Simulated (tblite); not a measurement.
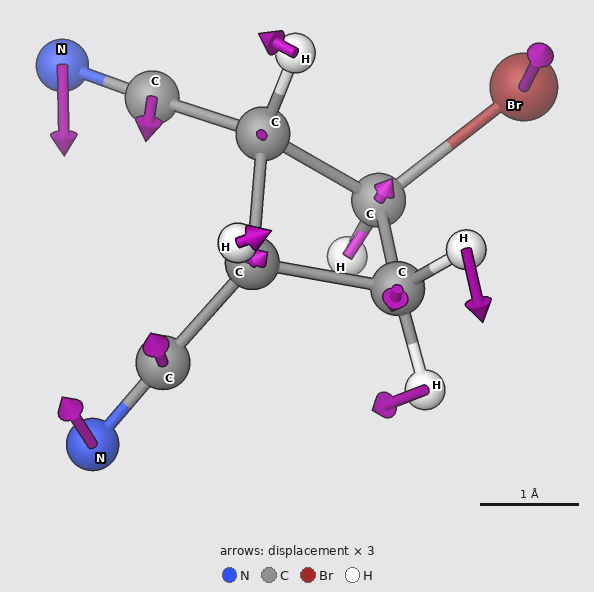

This is a relaxation of C$_{6}$H$_{5}$BrN$_{2}$. The starting structure is drawn; purple arrows show the displacements, 3 times their true length. The two geometries are superimposed by the best rigid fit.

A ball-and-stick model, seen at a tilt.

Method: GFN2-xTB geometry optimisation, gas phase in tblite 0.8.0. 

**Describe the change and its energy.**

Over 67 geometry steps the energy falls by 18.3 kJ/mol. The largest moves after the best rigid fit, 0.33 Å, are those of N and Br atoms. Largest moves by element: N 0.33 Å, Br 0.33 Å, H 0.30 Å, C 0.18 Å. Among the contacts that change: C–N 1.172 → 1.142 Å, Br–C 1.934 → 1.953 Å, C–H 1.108 → 1.090 Å, C–C 1.558 → 1.542 Å. Bond angles that change, for instance: C–C–C 117.4° → 113.7°, Br–C–H 110.1° → 106.8°, C–C–H 112.7° → 116.0°. The run took 0.4 s on 1 thread of Arm Neoverse V2, on a shared host.
